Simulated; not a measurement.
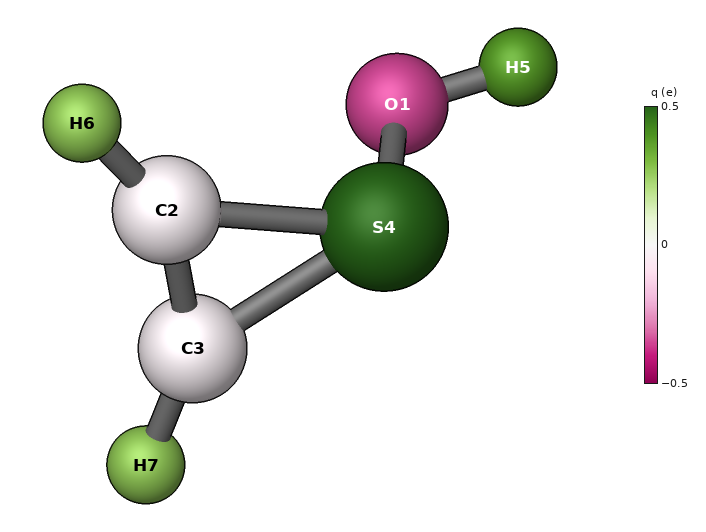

Atoms are coloured by their Mulliken charges. The species has charge +1 and is a spin singlet. The computed structure is the end point of a PBE0-D4/def2-TZVP optimisation. No frequency run is at hand to confirm it as a minimum. Level of theory: RKS PBE0-D4/def2-TZVP.

Give the Mulliken charges atom by atom.

| atom | value (e) |
| --- | --- |
| O1 | −0.35 |
| C2 | −0.03 |
| C3 | −0.03 |
| S4 | 0.49 |
| H5 | 0.38 |
| H6 | 0.27 |
| H7 | 0.27 |

Mulliken values depend strongly on the basis set and can even reverse the polarity of a bond.

Run time: a run of the PBE0-D4/def2-TZVP calculation behind this (7 atoms in its input) took 26 s (wall time) on 2 threads of Arm Neoverse V2. The host was shared with other jobs. The program was a development build.
